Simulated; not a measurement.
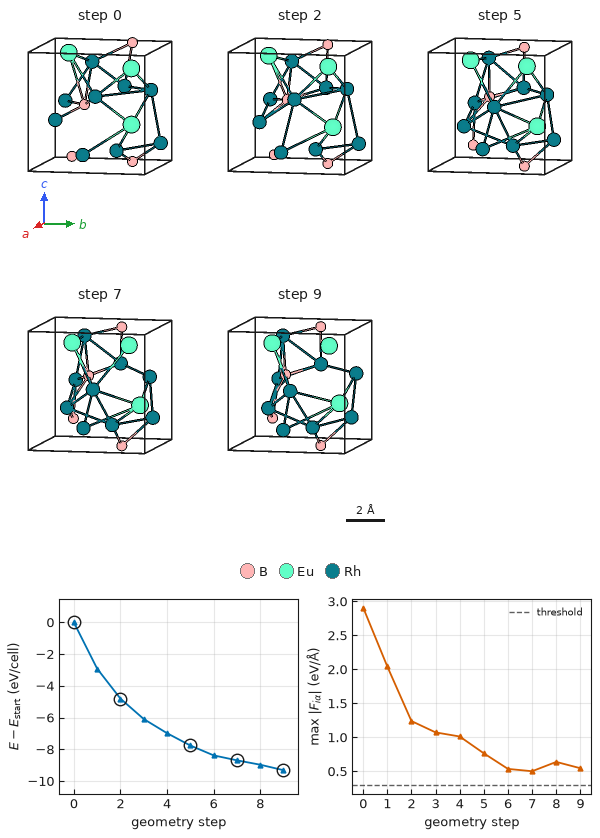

Frames of a relaxation of an amorphous cell of composition EuBRh₃ (coarse preliminary run), marked on the history of the run. The picture is a ball-and-stick view of the cell of the calculation, seen slightly off an axis.

Method: DFT PBEsol, scalar-relativistic, plane waves, PAW. (plane-wave cutoff 420 eV; k-point mesh 1 × 1 × 1; occupations gaussian; smearing width 0.1 eV; collinear spin; atoms relaxed in a fixed cell; force threshold 0.3 eV/Å; at most 10 steps)

**Describe the path.**

The relaxation stopped without meeting its thresholds, so the last structure isn't shown to be converged. It used up its limit of 10 steps. A B atom moves most: 1.02 Å roughly along [1 0 3]. Largest moves by element: B 1.02 Å, Rh 1.01 Å, Eu 0.81 Å. The lattice vectors keep their values. Near-neighbour distances that change, for instance: B–Rh 3.660 → 2.083 Å, Rh–Rh 4.211 → 2.908 Å, Rh–Rh 3.717 → 2.732 Å, Eu–Rh 4.269 → 3.353 Å. New bonds form, among them: B–Rh (2.99 → 2.22 Å), B–Rh (3.03 → 2.15 Å), B–Rh (3.66 → 2.08 Å), Rh–Rh (3.28 → 2.66 Å). Bonds break, among them: Eu–Rh (2.74 → 3.63 Å). Among the angles between lasting bonds that change: B–Rh–Eu 144.3° → 102.1°, Rh–B–Rh 86.1° → 122.4°, Eu–B–Rh 106.1° → 141.6°. After 9 geometry steps the energy has fallen by 9.308 eV per cell of the calculation. Largest force component: 2.9 eV/Å at the start, 0.55 eV/Å at the end. The run took 27 s on 8 threads of Arm Neoverse V1, with other jobs on the host, peak memory 0.59 GiB. From step 0 to 2: B and Rh atoms move most (0.36 Å), energy −4.801 eV per cell of the calculation. From step 2 to 5: a B atom moves most (0.54 Å), energy −2.953 eV per cell of the calculation. From step 5 to 7: B and Eu atoms move most (0.34 Å), energy −0.933 eV per cell of the calculation. From step 7 to 9: a Rh atom moves most (0.39 Å), energy −0.621 eV per cell of the calculation.

```csv
step,"E − E(0), meV/atom","largest force component, eV/Å"
0,0.00,2.9099
1,-194.22,2.0440
2,-320.05,1.2407
3,-405.69,1.0736
4,-465.13,1.0131
5,-516.91,0.7654
6,-558.33,0.5363
7,-579.14,0.5021
8,-597.53,0.6392
9,-620.56,0.5461
```

Limits of the set-up: the periodic images lie only 6.4 Å apart, so the values are limited by the cell's size; 4f states are treated without a Hubbard U.
